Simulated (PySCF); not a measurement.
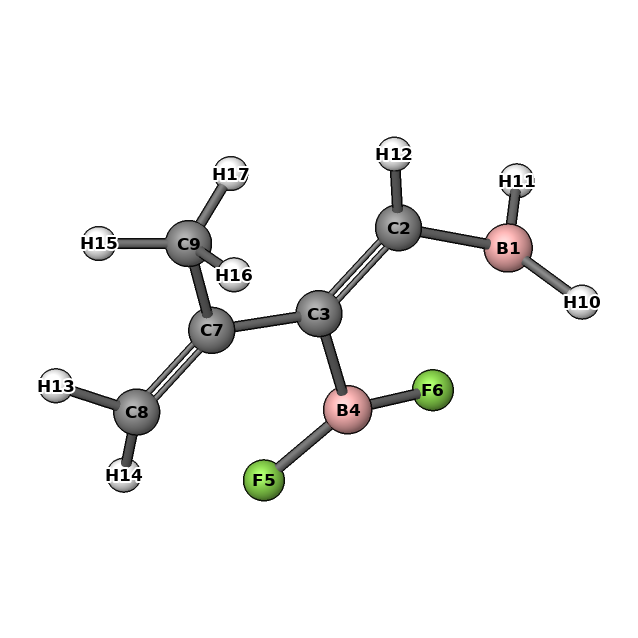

The questions are on isotropic NMR shieldings of the H atoms. Geometry: a frame of a GFN2-xTB molecular-dynamics simulation, not a minimum. Level of theory: GIAO PBE0/pcSseg-1 NMR shielding, non-relativistic, gas phase (PySCF 2.14.0).

Give the isotropic NMR shieldings of the H atoms atom by atom.

```
atom  σ (ppm)
 H10    23.58
 H11    23.95
 H12    22.81
 H13    25.09
 H14    25.29
 H15    29.29
 H16    29.54
 H17    29.59
```

Run time: the PBE0/pcSseg-1 NMR shielding run behind this (17 atoms in its input) took 78 s on one thread (processor not recorded).
